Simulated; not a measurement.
# La: single-point calculation

- system: La (P6₃/mmc, 4 atoms in the cell)
- method: DFT, PBE, plane waves, PAW, no spin polarisation

The structure was built on a prototype by a generator; it need not be a known phase. Figures and captions count atoms from 1; the log counts them from 0 in places.

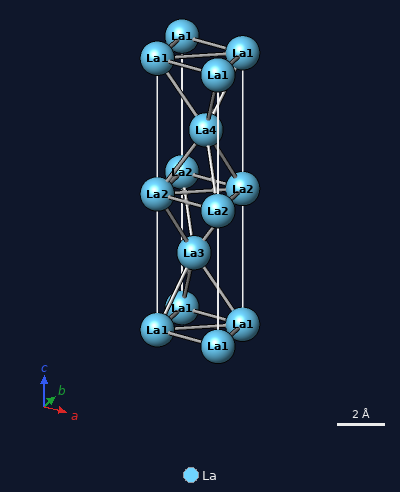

**Figure 1.** The structure as given in the input (ball-and-stick view of the cell of the calculation, seen slightly off an axis; atoms are numbered from 1 in the order of the input). Near neighbours in the crystal (not all of them lie inside the picture): La has 12 La at 3.72 to 3.77 Å.

Input file
```yaml
crystal:
  lattice:
    - [3.7687883798, 0.0, 0.0]
    - [-1.8843941899, 3.2638664784, 0.0]
    - [0.0, 0.0, 12.0770228264]
  atoms:
    - { symbol: La, position: [0.0, 0.0, 0.0] }
    - { symbol: La, position: [0.0, 0.0, 0.5] }
    - { symbol: La, position: [0.3333333333, 0.6666666667, 0.25] }
    - { symbol: La, position: [0.6666666667, 0.3333333333, 0.75] }
basis:
  ecutwfc: 420
kpoints:
  mp_grid: { grid: [15, 15, 4], shift: [0.5, 0.5, 0.5] }
hamiltonian:
  xc: pbe
scf:
  occupations: { method: gaussian, width: 0.1 }
output:
  forces: true
  eigenvalues: true
  stress: true
```

Launch command:
```bash
dft run input.yaml --threads 4 --pin off --max-ram 10240MiB --backend cpu --events-out ev --progress --plain --runs-dir out
```

The program's output
```
Warning: crystal.symmetry: narrowed to the stabiliser of the k-point mesh — unitary ops 24 → 8; excluded 16 operations that carry a point of the 15×15×4 mesh (shift [0.5, 0.5, 0.5]) off the mesh (the run samples exactly the mesh kpoints.mp_grid names, as under crystal.symmetry.detect: false, and its converged state has the mesh's symmetry, not the crystal's; ε∞, the Born charges and the force constants of a linear response (`dielectric:` by the response, `phonons.method: dfpt`) are averaged over those of the crystal's operations that the state keeps within a tolerance, where `mesh_tensors`, `unaveraged_element` or `gamma_mean_max_change_ev_ang2` stands beside them; a row that `dielectric.field_direction` solves alone is averaged likewise, with nothing beside; a Γ-centred mesh of equal divisions is mapped onto itself by every operation and keeps the whole group, as does a half-shifted one under kpoints.further_shifts: images)
Engine: dft, x86_64-unknown-linux-gnu
Pseudopotentials: kind: paw
Pseudopotential: La, paw, valence charge 11, recommended cutoff 420 eV (normal), La.paw
Functional definition: PBE
  parameter kappa = 0.804
  parameter beta = 0.06672455060314922
  exchange = pbe_x(kappa = kappa, mu = beta*pi^2/3)
  correlation = pbe_c(beta = beta)
Crystal: 4 atoms, lattice volume = 148.557 Å³
Basis set: ecut = 420 eV, 2909 PW (Γ), exchange–correlation on 54×54×162 points (8 copies of the dense FFT grid, shifted against one another)
Bands: 27, of which v1, the nominal top of the filled ones, is band 22 counted from 1 (21 counted from 0)
Symmetry: 8 space group operations
k-points: 128 of 900
Non-local potential: La, projectors of the file, l = 0: 3, l = 1: 2, l = 2: 2, l = 3: 3
PAW form: soft (Blöchl's): semilocal exchange-correlation on the pseudo side does not see the compensation charge
PAW one-centre angular grid: La, 590 points (default); XC on 64 Gauss nodes
Initial density: superposition of atomic densities (neutral atoms: chi_scale 0, normalization atom), corrected by the library's trained network
Initial wavefunctions: pseudopotential atomic-orbital guess
Functional: x = pbe(κ = 0.804, μ = 0.2195149727645171), c = pbe(β = 0.06672455060314922)
SCF iter   1: F=—  HF=-25000.396291 eV  |F-HF|=—  |Δ(HF+E_count)|=         —  Δρ=3.31e-3  dr2=1.59e-2  ethr=1.77e-3  ⟨swp⟩=6.4  Hψ=17340  notcnv=0
preconditioner: auto → Kerker (q_TF=auto, 2.228 Å⁻¹)  [metal: Δε(μ)=0.007 eV  Ē_g=11.965 eV  σ=0.100 eV  W_gap=0.04  n_scr=38 (ndim 8)  ℏωp=18.3 eV  f_vac=0.000  D(μ)=7.16/eV (n_scr^D=64)]
SCF iter   2: F=—  HF=-25000.396463 eV  |F-HF|=—  |Δ(HF+E_count)|=   1.71e-4  Δρ=2.07e-3  dr2=6.80e-3  ethr=3.61e-5  ⟨swp⟩=2.3  Hψ=7070  notcnv=0  defer=3
SCF iter   3: F=—  HF=-25000.397410 eV  |F-HF|=—  |Δ(HF+E_count)|=   9.47e-4  Δρ=3.51e-4  dr2=2.09e-4  ethr=1.55e-5  ⟨swp⟩=2.4  Hψ=5783  notcnv=0  defer=3
SCF iter   4: F=—  HF=-25000.397397 eV  |F-HF|=—  |Δ(HF+E_count)|=   1.24e-5  Δρ=8.65e-5  dr2=1.07e-5  ethr=4.76e-7  ⟨swp⟩=2.2  Hψ=5528  notcnv=0  defer=3
SCF iter   5: F=—  HF=-25000.397444 eV  |F-HF|=—  |Δ(HF+E_count)|=   4.64e-5  Δρ=2.89e-5  dr2=1.62e-6  ethr=2.42e-8  ⟨swp⟩=2.1  Hψ=4651  notcnv=0  defer=6
SCF iter   6: F=—  HF=-25000.397444 eV  |F-HF|=—  |Δ(HF+E_count)|=   4.07e-7  Δρ=9.84e-6  dr2=2.40e-7  ethr=3.67e-9  ⟨swp⟩=2.3  Hψ=5343  notcnv=0  defer=6
SCF iter   7: F=-25000.397444 eV  HF=-25000.397444 eV  |F-HF|=8.95e-10  |Δ(HF+E_count)|=   1.61e-9  Δρ=2.86e-6  dr2=1.24e-8  ethr=2.27e-10  ⟨swp⟩=10.1  Hψ=16734  notcnv=0
SCF 1 converged in 7 iterations: F = -25000.397444 eV  dr2 = 1.24e-8
  greatest PAW one-centre occupation: 0.974 electrons in one spin orbital (limit 2), on the La atom at site 3 (counted from 0), in its partial waves of l = 0
```

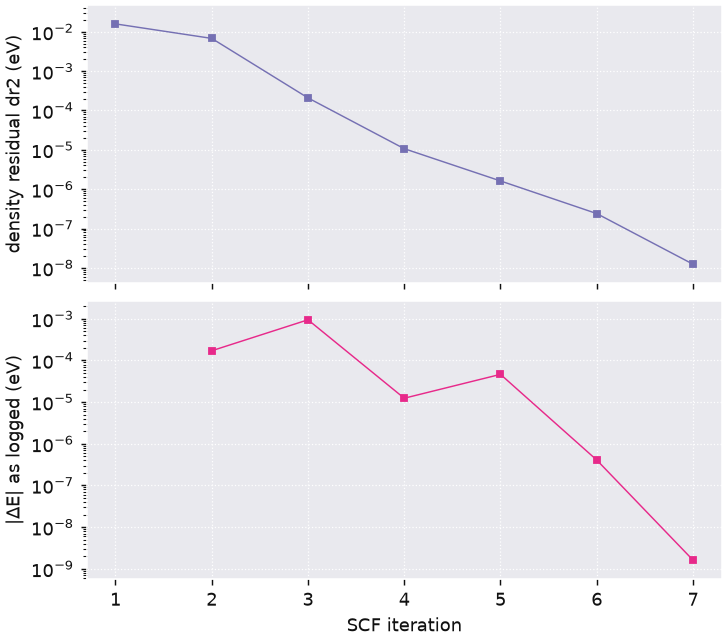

**Figure 2.** Convergence of the self-consistent field: density residual dr2 and size of the energy change against the SCF iteration. The residual falls at every step.

```
SCF converged after 7 iterations
Free energy (F): -25000.397444 eV
Harris-Foulkes:  -25000.397444 eV  (|F-HF|=8.95e-10)
Internal energy: -25000.361445 eV  (E = F + TS)
E sigma→0 (E₀):  -25000.379445 eV
Entropy (-TS):   -0.035999 eV (-9.000 meV/atom)
Fermi energy:    11.048029 eV
--- Per-component energies (eV) ---
  E_band       = -181.251878
  E_kinetic    = 771.600671
  E_local      = -1337.063599  (includes V_loc(G=0)·N_el)
  E_nonlocal   = 378.406757
  E_hartree    = 423.275426
  E_xc         = -556.950787
  E_vxc        = -589.804942  (∫ρ·V_xc dr)
  E_paw        = -21663.173936  (= ΣΔE_a)
  E_vpaw       = -250.939402  (= ΣTr[D̂ρ^β])
  E_aug_tail   = -0.000001  (compensation charges beyond the density's cutoff)
  E_ewald      = -3016.455977
  E_smearing   = -0.035999  (= −TS)
  E_closure    = -0.000000  (closes the sum)
  Σ components = -25000.397444   (vs F -25000.397444, Δ=0.00e0)
--- Forces (eV/Å), atoms counted from 1 ---
  atom   1  La     0.00000000     0.00000000     0.00000000
  atom   2  La     0.00000000     0.00000000     0.00000000
  atom   3  La     0.00057963    -0.00033465    -0.00000000
  atom   4  La    -0.00057963     0.00033465     0.00000000
  max |Σ_I F_I| component: 6.31e-30 eV/Å
--- Stress (GPa, compression-positive) ---
       -0.058038       0.001816       0.000000
        0.001816      -0.055940      -0.000000
        0.000000      -0.000000       0.009318
  P = ⅓ Tr σ = -0.0349 GPa (-0.349 kbar)
--- Band table (eV; the first three rows and the last of 128) ---
  k-point 0: bands = ["-21.8239", "-21.7442", "-21.7033", "-21.6204", "-6.1797", "-5.6721", "-5.4030", "-5.0324", "-5.0105", "-4.9485", "-4.9327", "-4.9059", "-4.8932", "-4.8467", "-4.8117", "-4.7861", "7.9437", "9.0522", "9.3689", "9.3728", "11.4468", "11.6268", "11.9367", "12.0232", "12.1386", "12.3199", "12.3823"]
  k-point 1: bands = ["-21.8089", "-21.7810", "-21.6656", "-21.6363", "-6.0864", "-5.9102", "-5.1431", "-5.0167", "-4.9962", "-4.9864", "-4.9703", "-4.9367", "-4.8652", "-4.8558", "-4.8289", "-4.8272", "8.1769", "8.5881", "9.4130", "9.4538", "11.6173", "11.7905", "11.8346", "12.1027", "12.2579", "12.3191", "12.3563"]
  k-point 2: bands = ["-21.8069", "-21.7308", "-21.6918", "-21.6129", "-6.1351", "-5.6783", "-5.4409", "-5.1386", "-5.0538", "-5.0280", "-4.9885", "-4.9610", "-4.9428", "-4.9131", "-4.8289", "-4.8026", "8.2244", "9.2912", "9.6168", "9.6426", "11.1812", "11.3819", "11.5611", "11.7037", "11.8459", "12.2250", "12.4216"]
  k-point 127: bands = ["-21.6341", "-21.6247", "-21.5859", "-21.5764", "-6.1078", "-6.0840", "-5.9866", "-5.9576", "-5.3856", "-5.3351", "-5.2801", "-5.2343", "-5.1268", "-5.0676", "-5.0433", "-4.9942", "9.3228", "9.3782", "9.6013", "9.7390", "10.0223", "10.0932", "11.5815", "11.6739", "12.1849", "12.3390", "12.4128"]
```

Summary

- outcome: converged
- space group (tolerance 0.01 Å): P6₃/mmc (194)
- electrons treated: 44
- free energy: −25000.3974 eV
- Fermi energy: 11.048 eV
- gap on the k-point mesh: none (metallic)
- pressure: −0.03 GPa
- largest force (length of the vector): 0.001 eV/Å
- hardware: 4 threads of Intel Xeon (Sapphire Rapids), 16 GiB of memory available, shared host
- wall time: 6.3 s (CPU time 24 s)
- peak memory: 0.79 GiB

Remarks

Settings chosen away from the usual ones: kpoints.mp_grid.shift set to [0.5, 0.5, 0.5]. The program warns: the k-point mesh lowers the symmetry that the run can use.
